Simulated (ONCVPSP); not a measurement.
# Pseudopotential generation for La

Lanthanum (La, Z = 57), core [Kr] 4d10, reference valence 5s2 5p6 5d1 6s1.75 6p0.25, valence charge 11. Level asked for: ONCV potential, PBE, scalar-relativistic, made with ONCVPSP 4.0.1.

### What the run reported

- outcome: ended with an error
- hardware: 1 CPU thread, shared host

### What went wrong

The generator stopped with the message “ERROR pspot: first pseudo wave function has node, program will stop”. In words: the optimised pseudo-wave of the first projector has a node, so the radial equation cannot be inverted for a potential. It was at work on the s channel when it stopped.

### Input
```
# ATOM AND REFERENCE CONFIGURATION
# atsym  z   nc   nv     iexc    psfile
  La 57.00    9    5        4      upf
#
#   n    l    f
    1    0    2.00
    2    0    2.00
    2    1    6.00
    3    0    2.00
    3    1    6.00
    3    2   10.00
    4    0    2.00
    4    1    6.00
    4    2   10.00
    5    0    2.00
    5    1    6.00
    5    2    1.00
    6    0    1.75
    6    1    0.25
#
# PSEUDOPOTENTIAL AND OPTIMIZATION
# lmax
    3
#
#   l,   rc,      ep,       ncon, nbas, qcut
    0    2.00    0.00    4    9    7.60
    1    2.80    0.00    5    9    4.70
    2    2.35    0.00    4    7    4.50
    3    2.65    0.19    4    8    4.80
#
# LOCAL POTENTIAL
# lloc, lpopt,  rc(5),   dvloc0
    4    1    1.70    4.00
#
# VANDERBILT-KLEINMAN-BYLANDER PROJECTORs
# l, nproj, debl
    0    2    3.10
    1    2    0.50
    2    2    0.70
    3    3    2.60
#
# MODEL CORE CHARGE
# icmod, fcfact, rcfact
    0    0.00    0.00
#
# LOG DERIVATIVE ANALYSIS
# epsh1, epsh2, depsh
   -3.00    5.00    0.02
#
# OUTPUT GRID
# rlmax, drl
    6.00    0.01
#
# TEST CONFIGURATIONS
# ncnf
    4
# nvcnf
#   n    l    f
    5
    5    0    2.00
    5    1    6.00
    5    2    1.00
    6    0    2.00
    6    1    0.00
#
    5
    5    0    2.00
    5    1    6.00
    5    2    1.00
    6    0    1.00
    6    1    0.00
#
    5
    5    0    2.00
    5    1    6.00
    5    2    1.00
    6    0    0.00
    6    1    0.00
#
    5
    5    0    2.00
    5    1    6.00
    5    2    1.50
    6    0    1.50
    6    1    0.00
#
```

Launched with:
```bash
oncvpsp.x < La.dat > La.out
```

### Output (extracts)
```
ONCVPSP  (Optimized Norm-Conservinng Vanderbilt PSeudopotential)
scalar-relativistic version 4.0.1

#   n    l    f        energy (Ha)
    1    0    2.00    -1.4241418E+03
    2    0    2.00    -2.2671733E+02
    2    1    6.00    -2.0319057E+02
    3    0    2.00    -4.8500601E+01
    3    1    6.00    -4.0989020E+01
    3    2   10.00    -3.0200448E+01
    4    0    2.00    -9.8027768E+00
    4    1    6.00    -7.3603863E+00
    4    2   10.00    -3.8269298E+00
    5    0    2.00    -1.4409365E+00
    5    1    6.00    -8.3354803E-01
    5    2    1.00    -1.2190449E-01
    6    0    1.75    -1.4112133E-01
    6    1    0.25    -5.4677296E-02

Reference configufation results
  iterations    25
  all-electron total energy (Ha)   -8.49326380D+03

Begin loop to  construct optimized pseudo wave functions
and semi-local pseudopoentials for all angular momenta

Calculating optimized projector #   1

 for l=   0

    Fraction of norm inside rc  0.822613
    Optimizing pswf for qcut=   7.59 a_B^-1,  ecut=  28.83 Ha
    Residual kinetic energy error=  4.83D-09 Ha
 ERROR pspot:  first pseudo wave function has node,          program will stop
 ERROR pspot: try changing psp parameters for this l
```

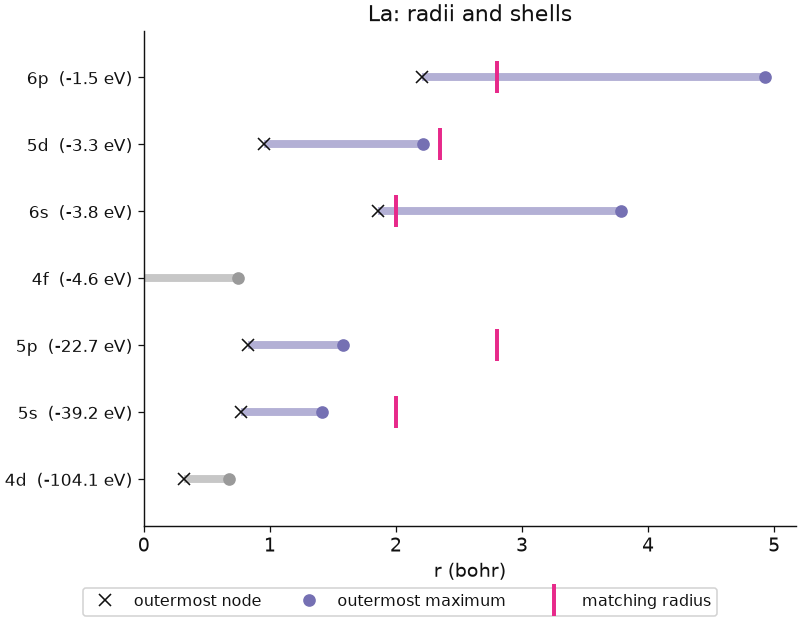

Figure 1. Outer shells of the all-electron reference atom: each bar runs from the outermost node (or the nucleus) to the outermost maximum of u(r); the tick is the radius chosen for the pseudo-wave. Shells without a tick have no pseudo-wave of their own. Levels, nodes and maxima are from ld1.x, scalar-relativistic.

- Radii against the shells: 5s: 2.00 bohr, outside the maximum; 5p: 2.80 bohr, outside the maximum; 6s: 2.00 bohr, between node and maximum; 5d: 2.35 bohr, outside the maximum; 6p: 2.80 bohr, between node and maximum.

The ONCVPSP run behind this lasted 0.21 s of wall time on one thread (processor not recorded).
